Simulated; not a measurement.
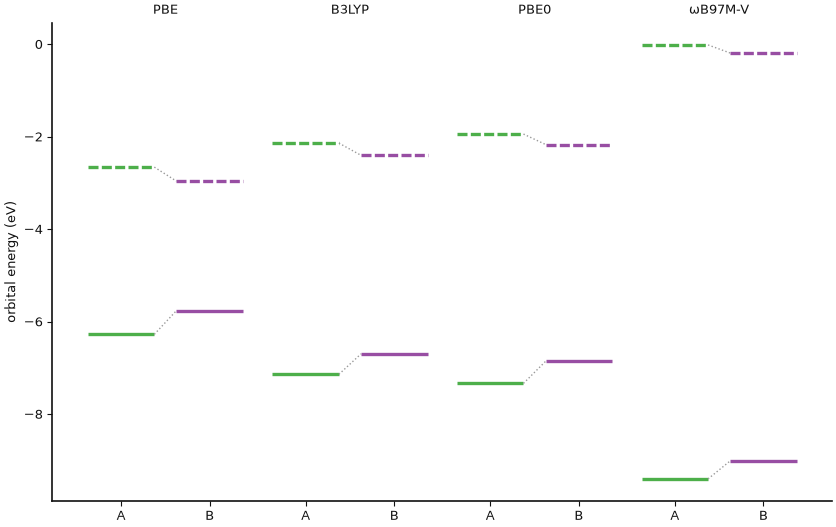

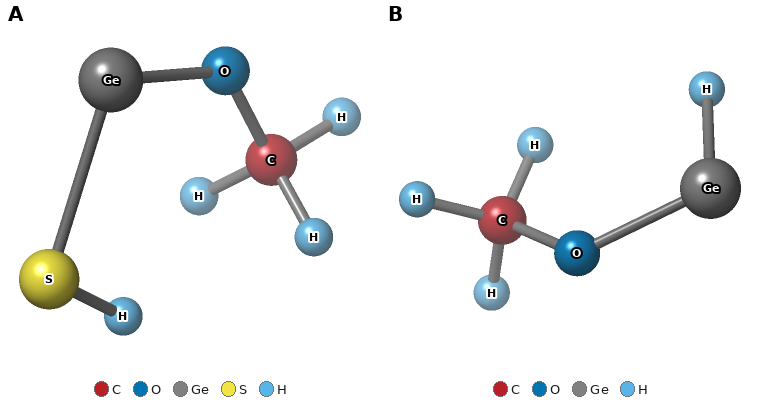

One change: A, CH₄GeOS (SMILES C[O][Ge][SH]), becomes B, CH₄GeO (SMILES C[O][GeH]). SH on Ge is replaced by H. HOMO (solid) and LUMO (dashed) computed in def2-TZVPP at PBE0-D4/def2-TZVP geometries, both minima by their frequencies, gas phase.

**What does the change do to HOMO and LUMO?**

PBE: the HOMO rises by 0.51 eV, the LUMO falls by 0.30 eV, and the separation goes from 3.62 to 2.80 eV. B3LYP: the HOMO rises by 0.44 eV, the LUMO falls by 0.26 eV, and the separation goes from 5.00 to 4.29 eV. PBE0: the HOMO rises by 0.48 eV, the LUMO falls by 0.23 eV, and the separation goes from 5.39 to 4.69 eV. ωB97M-V: the HOMO rises by 0.39 eV, the LUMO falls by 0.18 eV, and the separation goes from 9.39 to 8.82 eV.

**Do the functionals agree on the effect?**

They agree on the direction for both levels; the HOMO shift lies between 0.39 and 0.51 eV and the LUMO shift between −0.30 and −0.18 eV, while the separations themselves differ by up to 6.0 eV between functionals.

Note: one conformer of each flexible molecule.
